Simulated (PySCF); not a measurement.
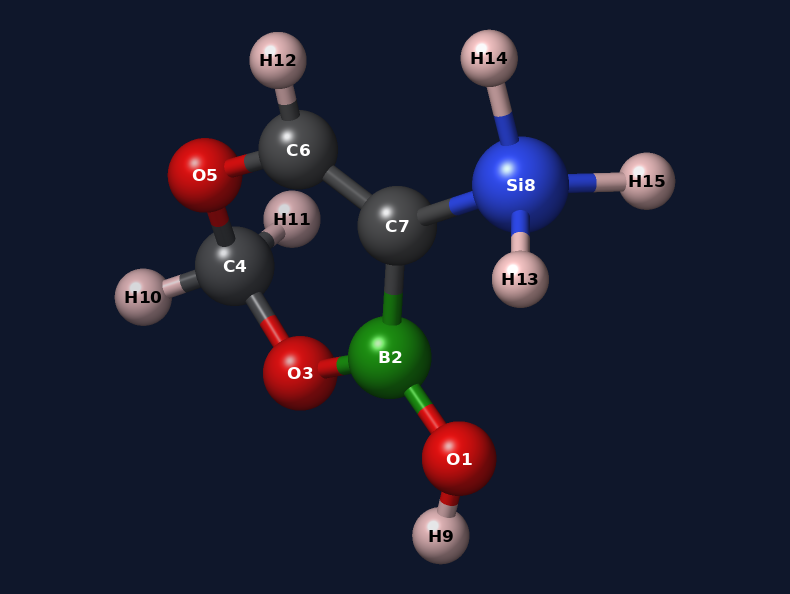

The geometry was computed by an optimisation with GFN2-xTB. No frequency run is at hand to confirm it as a minimum. Properties computed with B3LYP/pcJ-1 indirect spin-spin coupling, non-relativistic, gas phase (PySCF 2.14.0). Isotopes: 11B, 13C, 1H, 17O, 29Si.

Give the spin–spin coupling constants of these pairs, with the number of bonds between them: B2/O3, C7/Si8, C6/Si8, Si8/H12.

| pair | bonds apart | J (Hz) |
| --- | --- | --- |
| B2, O3 | 1 | −6.9 |
| C7, Si8 | 1 | −64.4 |
| C6, Si8 | 2 | −7.2 |
| Si8, H12 | 3 | −8.0 |

The geometry is semi-empirical. Around B, Si such bond lengths and angles can be off by a tenth of an ångström or more and by several degrees, and values that hang on the shape move with them.

Cost: the B3LYP/pcJ-1 indirect spin-spin coupling run behind this (15 atoms in its input) took 2.6 min of wall time on one thread of Arm Neoverse N1, with a peak memory of 1.2 GiB. The host was shared, so the time is rough.
